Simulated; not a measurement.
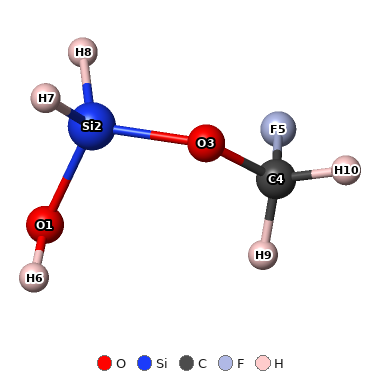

The system is CH5FO2Si, SMILES O[SiH2]OCF; the picture shows the reference structure. First axis: dihedral O1–Si2–O3–C4. Second axis: dihedral Si2–O3–C4–F5. Nothing is relaxed (all other coordinates rigid). The grid has 9 × 9 points. Energies: kJ/mol, counted from the relaxed molecule at the same level. Energies and slopes of some neighbouring points disagree (a jump in structure or state, or too coarse a mesh). Level of theory: RKS r2SCAN-D4/def2-SVP.

Its coordinates:

```tsv
atom	x (Å)	y (Å)	z (Å)
O	-1.9217	-0.1753	-0.0553
Si	-0.7157	0.9656	-0.0385
O	0.7314	0.3152	0.5136
C	1.3230	-0.8189	0.0033
F	1.4333	-0.7328	-1.3671
H	-2.2481	-0.4825	0.7984
H	-0.9768	2.0608	0.9313
H	-0.6059	1.4474	-1.4330
H	0.7248	-1.7245	0.2243
H	2.3387	-0.9060	0.4260
```

Range: dihedral O1–Si2–O3–C4 from −180 to 140°; dihedral Si2–O3–C4–F5 from −180 to 140°.

**What landscape does the calculation give?**

The lowest grid point is at dihedral O1–Si2–O3–C4 = 60°, dihedral Si2–O3–C4–F5 = 60°, 0.29 kJ/mol from the relaxed molecule at the same level. Some other grid points that lie below all their computed neighbours, which need not make them true minima: dihedral O1–Si2–O3–C4 = −100°, dihedral Si2–O3–C4–F5 = 60° (0.22 kJ/mol higher); dihedral O1–Si2–O3–C4 = −20°, dihedral Si2–O3–C4–F5 = −60° (2.9 kJ/mol higher); dihedral O1–Si2–O3–C4 = 60°, dihedral Si2–O3–C4–F5 = −60° (3.1 kJ/mol higher). The highest grid point, dihedral O1–Si2–O3–C4 = 20°, dihedral Si2–O3–C4–F5 = −20°, lies 25.6 kJ/mol above the lowest.

| dihedral Si2–O3–C4–F5 ↓, dihedral O1–Si2–O3–C4 → | −180 | −140 | −100 | −60 | −20 | 20 | 60 | 100 | 140 |
| --- | --- | --- | --- | --- | --- | --- | --- | --- | --- |
| 140 | 18.1 | 14.7 | 17.6 | 19.9 | 20.3 | 16.3 | 8.9 | 11.6 | 20.0 |
| 100 | 13.6 | 9.0 | 6.5 | 12.1 | 14.6 | 8.2 | 4.0 | 4.8 | 10.9 |
| 60 | 9.9 | 8.6 | 0.5 | 3.3 | 13.6 | 5.1 | 0.3 | 3.3 | 5.0 |
| 20 | 10.9 | 21.1 | 10.2 | 1.7 | 25.9 | 17.8 | 1.5 | 10.1 | 10.9 |
| −20 | 10.1 | 15.6 | 21.3 | 6.5 | 8.7 | 25.9 | 5.3 | 7.3 | 16.7 |
| −60 | 9.7 | 6.5 | 12.3 | 11.3 | 3.2 | 3.9 | 3.4 | 3.8 | 12.1 |
| −100 | 15.4 | 10.7 | 11.5 | 16.1 | 13.4 | 6.5 | 5.0 | 7.2 | 13.9 |
| −140 | 20.6 | 20.5 | 16.4 | 19.7 | 23.2 | 14.0 | 9.5 | 13.9 | 17.8 |
| −180 | 20.5 | 21.3 | 21.5 | 21.4 | 24.8 | 19.2 | 10.9 | 16.4 | 21.7 |

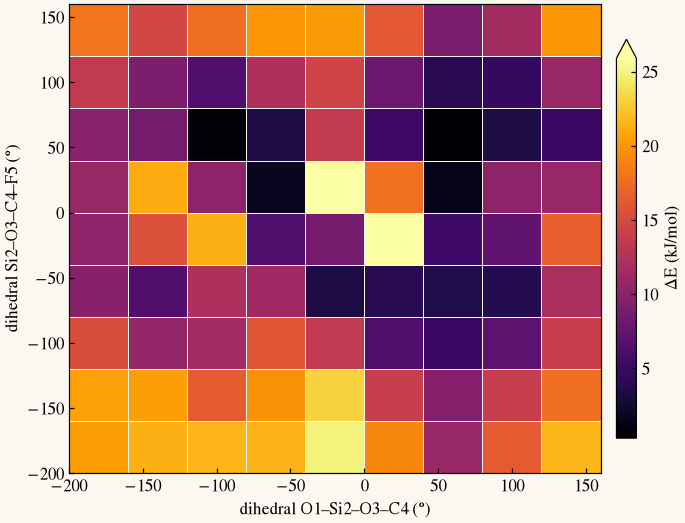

In the figure: one coloured cell a grid point, one colour for all values above the top of the scale.

Each point was launched as `dft run input.yaml --threads 1 --pin off --max-ram 2560MiB --backend cpu --events-out ev --progress --plain --runs-dir out`. The whole map (81 points run) took 14 min on 1 thread of Arm Neoverse V1, on a shared host.
